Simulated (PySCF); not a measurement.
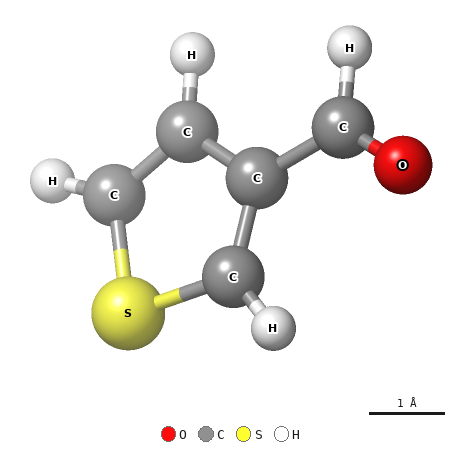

C₅H₄OS, before the relaxation. The picture is a ball-and-stick view, seen at a tilt.

The start comes from GFN2-xTB.

Computed with PySCF 2.14.0, density-fitted response routines, PBE0-D3(BJ)/def2-SVP geometry optimisation, gas phase.

```xyz
11

O    -2.6864    0.5517    0.5622
C    -1.8331   -0.2312    0.2268
C    -0.4154    0.0698    0.0810
C     0.5721   -0.8765   -0.3177
C     1.8118   -0.3392   -0.3745
S     1.8150    1.3322    0.0552
C     0.1315    1.3073    0.3133
H    -2.0836   -1.2856   -0.0050
H     0.3496   -1.9029   -0.5472
H     2.7344   -0.8142   -0.6422
H    -0.3905    2.1913    0.6222
```

**Predict the outcome.**

The atom that moves furthest after the best rigid fit is H8 (0.044 Å). Largest moves by element: H 0.044 Å, O 0.028 Å, C 0.021 Å, S 0.007 Å. Among the contacts that change: C5–H10 1.072 → 1.089 Å, C4–H9 1.075 → 1.091 Å, C4–C5 1.352 → 1.367 Å, C2–C3 1.457 → 1.471 Å. After 4 geometry steps the energy has fallen by 0.84 kcal/mol. Largest force component: 0.6 eV/Å at the start, 0.016 eV/Å at the end. The run took of the order of 25 core-seconds on a shared host.

History of the run:

| step | E − E(0), kcal/mol | largest force component, eV/Å |
| --- | --- | --- |
| 0 | 0.00 | 0.6004 |
| 1 | -0.83 | 0.0874 |
| 2 | -0.83 | 0.0631 |
| 3 | -0.84 | 0.0288 |
| 4 | -0.84 | 0.0161 |

Final geometry:

```xyz
11

O    -2.6752    0.5739    0.5755
C    -1.8441   -0.2286    0.2294
C    -0.4103    0.0650    0.0773
C     0.5808   -0.8837   -0.3211
C     1.8325   -0.3368   -0.3765
S     1.8081    1.3300    0.0550
C     0.1257    1.3138    0.3138
H    -2.1273   -1.2867   -0.0058
H     0.3649   -1.9277   -0.5546
H     2.7708   -0.8195   -0.6462
H    -0.4204    2.2028    0.6272
```
